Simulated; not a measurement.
# Neighbours in Mg₂C, shell by shell

Mg₂C, cubic, space group Fm3̄m (No. 225), with a = 5.460 Å. This is the relaxed structure, by PBE.

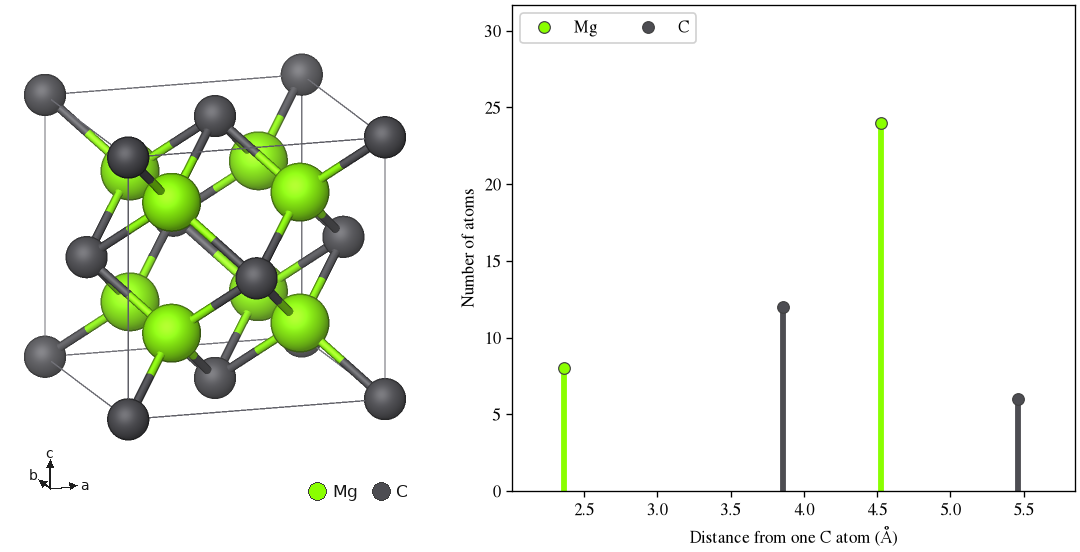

Counting outward from one C, the atoms come in shells: 8 Mg at 2.36 Å, 12 C at 3.86 Å, 24 Mg at 4.53 Å and 6 C at 5.46 Å. A pair distribution function has its peaks at these distances, each broadened by the atoms' motion. The nearest other C atoms lie 3.86 Å away, 1.63 times as far as the first shell.

| distance (Å) | element | atoms |
| --- | --- | --- |
| 2.364 | Mg | 8 |
| 3.861 | C | 12 |
| 4.527 | Mg | 24 |
| 5.460 | C | 6 |

The structure was constructed for the calculation and doesn't come from an experiment.

Run time: 2.2 s on 2 threads of Arm Neoverse V2, shared host (cell relaxation, PBE, Mg2C, 3 atoms, k-mesh 8×8×8, cutoff 420 eV).
